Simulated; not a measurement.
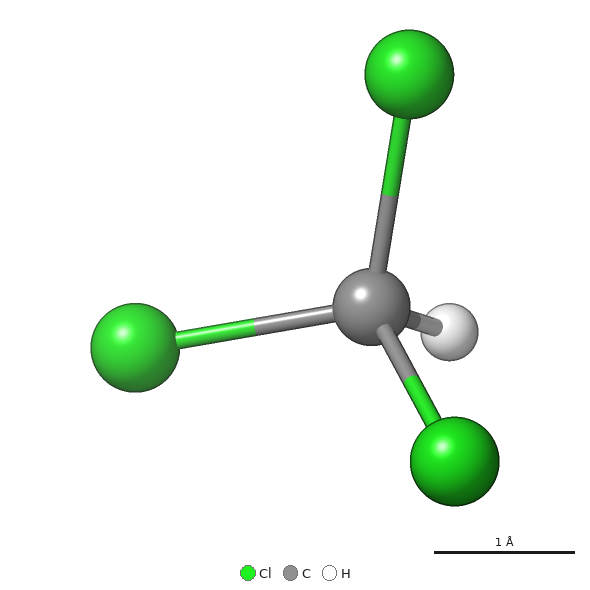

Ball-and-stick drawing of a structure. Every bond is drawn as one stick, whatever its order.

The geometry was computed by an optimisation with PBE0-D4/def2-TZVP. No frequency run is at hand to confirm it as a minimum.

Description:

Formula CHCl₃. The point group is C3v. Coordination: 1 C tetrahedral.

The PBE0-D4/def2-TZVP run behind this (5 atoms in its input) took 17 s (wall time) on 2 threads of Arm Neoverse V1. The host was shared, so the time is rough. The program was a development build.
